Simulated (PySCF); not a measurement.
**C3H7N (azetidine) at 6 levels**

We compute a comparison of 6 runs (HF/STO-3G, HF/3-21G, B3LYP/6-31G*, B2PLYP/cc-pVDZ, wB97M-V/cc-pVDZ, SCS-MP2/cc-pVDZ) of C3H7N (azetidine). The job is set up through a Python script.

The calculation is run with PySCF 2.14.0.

1 further run of the same task is left out (set aside as unsound or not needed).

### Step 1. Starting point

C3H7N has 11 atoms, charge 0, and is taken as a singlet. SMILES: `C1CNC1`. One bond was lengthened or shortened from a relaxed shape.

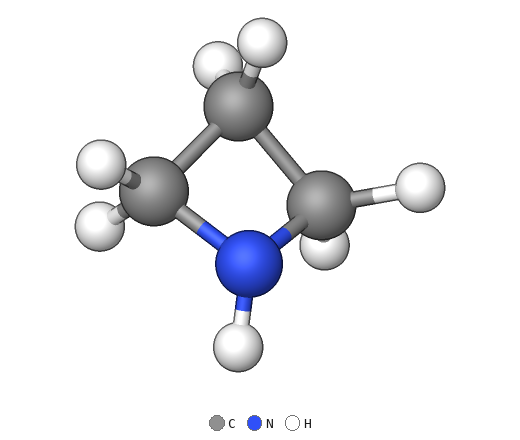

Viewed from a chosen angle; carbon grey, nitrogen blue, hydrogen white.

### Step 2. A single-point energy at HF/STO-3G (run 1)

File geometry.xyz:

```xyz
11

C     -0.575906     0.582836    -0.531708
C     -0.474836    -0.222704     0.772802
N      0.767404    -0.824144     0.262392
C      0.922034     0.282366    -0.695278
H     -1.181146     0.074636    -1.282428
H     -0.879536     1.626176    -0.461658
H     -0.330756     0.432576     1.642952
H     -1.391130    -1.043390     1.031510
H      1.514744    -0.934784     0.935412
H      1.543454     1.110236    -0.326808
H      1.280594    -0.013554    -1.684568
```

File job.py:

```python
from pyscf import gto, scf

mol = gto.M(
    atom='geometry.xyz',
    basis='sto-3g',
    verbose=3,
    max_memory=1860,
)

mf = scf.RHF(mol)
mf.conv_tol = 1e-10
mf.kernel()
if not mf.converged:
    mf = mf.newton().run(mf.mo_coeff, mf.mo_occ)

energy = mf.e_tot
print('E(%s) = %.9f' % ('HF', energy))
```

Launch:

```console
$ OMP_NUM_THREADS=1 python job.py
```

Output:

```text
converged SCF energy = -169.985302128074
E(HF) = -169.985302128
```

Wall time 1.1 s (1 thread of Arm Neoverse N1, shared host); peak memory 0.099 GiB.

### Step 3. A single-point energy at HF/3-21G (run 2)

File calc.py:

```python
from pyscf import gto

molecule = gto.Mole()
molecule.atom = '''
C     -1.088305     1.101400    -1.004782
C     -0.897310    -0.420850     1.460384
N      1.450183    -1.557406     0.495849
C      1.742392     0.533594    -1.313885
H     -2.232042     0.141042    -2.423438
H     -1.662082     3.073027    -0.872407
H     -0.625038     0.817450     3.104729
H     -2.628855    -1.971721     1.949271
H      2.862451    -1.766486     1.767672
H      2.916705     2.098042    -0.617578
H      2.419972    -0.025613    -3.183372
'''
molecule.verbose = 3
molecule.unit = 'bohr'
molecule.max_memory = 1860
molecule.basis = '3-21g'
molecule.spin = 0
molecule.build()

calc0 = molecule.RHF()
calc0.conv_tol = 1e-10
calc0.kernel()
if not calc0.converged:
    calc0 = calc0.newton().run(calc0.mo_coeff, calc0.mo_occ)

energy = calc0.e_tot
print('E = %.10f Eh' % energy)
```

Launch:

```console
$ OMP_NUM_THREADS=1 python calc.py
```

Output:

```text
converged SCF energy = -171.098853390701
E = -171.0988533907 Eh
```

It took 1.3 s on 1 thread of Arm Neoverse N1, shared host; peak memory 0.12 GiB.

Run 3 isn't shown in full; the table further down has it.

### Step 4. The energy at B2PLYP/cc-pVDZ (run 4)

File job.py:

```python
from pyscf import gto, dft, mp

mol = gto.Mole()
mol.atom = '''
C       -0.575906       0.582836      -0.531708
C       -0.474836      -0.222704       0.772802
N        0.767404      -0.824144       0.262392
C        0.922034       0.282366      -0.695278
H       -1.181146       0.074636      -1.282428
H       -0.879536       1.626176      -0.461658
H       -0.330756       0.432576       1.642952
H       -1.391130      -1.043390       1.031510
H        1.514744      -0.934784       0.935412
H        1.543454       1.110236      -0.326808
H        1.280594      -0.013554      -1.684568
'''
mol.verbose = 4
mol.basis = 'cc-pvdz'
mol.max_memory = 1860
mol.build()

calc0 = dft.RKS(mol, xc='0.53*HF + 0.47*B88, 0.73*LYP')
calc0.conv_tol = 1e-10
calc0.grids.level = 5
calc0.kernel()
if not calc0.converged:
    calc0 = calc0.newton().run(calc0.mo_coeff, calc0.mo_occ)

pt = mp.MP2(calc0, frozen=4).run()
e_final = calc0.e_tot + 0.27 * pt.e_corr
print('PT2 part  %.8f' % (0.27 * pt.e_corr))
print('Final energy', e_final)
```

Launch:

```console
$ OMP_NUM_THREADS=1 python job.py
```

Output:

```text
PySCF version 2.14.0

[... 81 lines left out ...]
converged SCF energy = -172.839105137672
[... 1 line left out ...]
******** <class 'pyscf.mp.mp2.RMP2'> ********
nocc = 12, nmo = 87
frozen orbitals 4
E(RMP2) = -173.561155196447  E_corr = -0.722050058775231
E(SCS-RMP2) = -173.555831607518  E_corr = -0.716726469846252
E_corr(same-spin) = -0.172769539250798
E_corr(oppo-spin) = -0.549280519524433
PT2 part  -0.19495352
Final energy -173.03405865354145
```

It took 35 s on 1 thread of Arm Neoverse N1, shared host; peak memory 0.45 GiB.

Run 5 isn't shown in full; the table further down has it.

### Step 5. The energy at SCS-MP2/cc-pVDZ (run 6)

File run.py:

```python
from pyscf import gto, scf, mp

mol = gto.Mole()
mol.atom = '''
C   -0.575906   0.582836  -0.531708
C   -0.474836  -0.222704   0.772802
N    0.767404  -0.824144   0.262392
C    0.922034   0.282366  -0.695278
H   -1.181146   0.074636  -1.282428
H   -0.879536   1.626176  -0.461658
H   -0.330756   0.432576   1.642952
H   -1.391130  -1.043390   1.031510
H    1.514744  -0.934784   0.935412
H    1.543454   1.110236  -0.326808
H    1.280594  -0.013554  -1.684568
'''
mol.basis = 'cc-pvdz'
mol.verbose = 4
mol.spin = 0
mol.max_memory = 1860
mol.build()

mf = scf.RHF(mol)
mf.conv_tol = 1e-10
mf.kernel()
if not mf.converged:
    mf = mf.newton().run(mf.mo_coeff, mf.mo_occ)

pt = mp.MP2(mf, frozen=4).run()
etot = mf.e_tot + 1.2 * pt.e_corr_os + pt.e_corr_ss / 3
print(f'total energy: {etot:.8f} hartree')
```

Launch:

```console
$ OMP_NUM_THREADS=1 python run.py
```

Output:

```text
PySCF version 2.14.0

[... 67 lines left out ...]
converged SCF energy = -172.079639018372
[... 1 line left out ...]
******** <class 'pyscf.mp.mp2.RMP2'> ********
nocc = 12, nmo = 87
frozen orbitals 4
E(RMP2) = -172.672138740816  E_corr = -0.592499722444132
E(SCS-RMP2) = -172.668442173728  E_corr = -0.588803155356086
E_corr(same-spin) = -0.14099597489639
E_corr(oppo-spin) = -0.451503747547742
total energy: -172.66844217 hartree
```

Wall time 3.3 s (1 thread of Arm Neoverse N1, shared host); peak memory 0.21 GiB.

### Step 6. Overview of the runs

```csv
run,level,integration grid,frozen core orbitals,energy (Eh),dipole moment (D) of the reference,HOMO energy (eV),LUMO energy (eV),wall time
1,HF/STO-3G,–,–,-169.985302,1.46,-8.20,14.54,1.1 s
2,HF/3-21G,–,–,-171.098853,1.72,-9.69,6.89,1.3 s
3,B3LYP/6-31G* (spherical functions),5,–,-173.223045,1.36,-5.95,2.27,25 s
4,B2PLYP/cc-pVDZ,5,4,-173.034059,1.28,-7.65,2.85,35 s
5,wB97M-V/cc-pVDZ,5,–,-173.142552,1.22,-8.65,3.51,3.4 min
6,SCS-MP2/cc-pVDZ,–,4,-172.668442,1.40,-9.96,4.86,3.3 s
```

### Step 7. What came out

| quantity | value |
| --- | --- |
| run 6: total energy | -172.66844 Eh |
| run 6: dipole moment (Hartree–Fock density) | 1.40 D |
| run 6: HOMO energy (Hartree–Fock orbitals) | -9.96 eV |
| run 6: LUMO energy (Hartree–Fock orbitals) | 4.86 eV |
| run 6: HOMO–LUMO gap (Hartree–Fock orbitals) | 14.82 eV |
| run 6: correlation energy (4 core orbitals frozen) | -588.8 mEh |

Over runs 1, 2, 3, 4, 5 the dipole moment (its size) runs from 1.22 D (wB97M-V/cc-pVDZ) to 1.72 D (HF/3-21G). The two ends differ in method and basis. Over runs 1, 2, 3, 4, 5 the HOMO–LUMO gap runs from 8.22 eV (B3LYP/6-31G*) to 22.74 eV (HF/STO-3G). Totals of different functionals can't be ranked against each other. In run 1 the basis is minimal, so the values are rough. All runs together took 4.5 min, the longest 3.4 min.
